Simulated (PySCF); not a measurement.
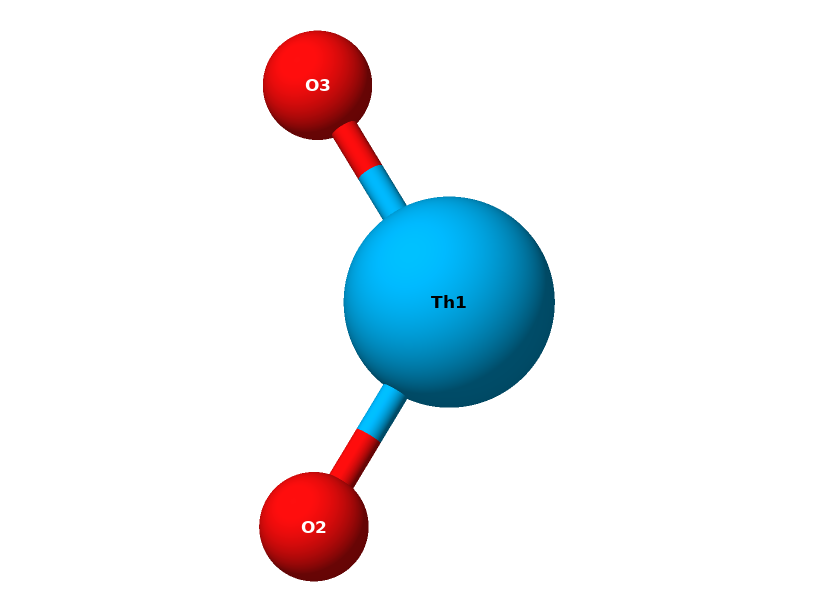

Every bond is drawn as one stick. Charge 0, singlet. Computed geometry: PBE0/RSC97/def2-SVP with core potentials optimisation. Method: PBE0/RSC97/def2-SVP, core potentials on Th (PySCF 2.14.0).

List the Mayer bond orders of Th1–O2 (one bond of each equivalent set).

```csv
bond,Mayer order,length (Å)
Th1–O2,2.23,1.889
```

The search tried a few shapes and spins; others may lie lower.

The PySCF run behind this (3 atoms in its input) took 23 s of wall time on 4 threads (processor not recorded).
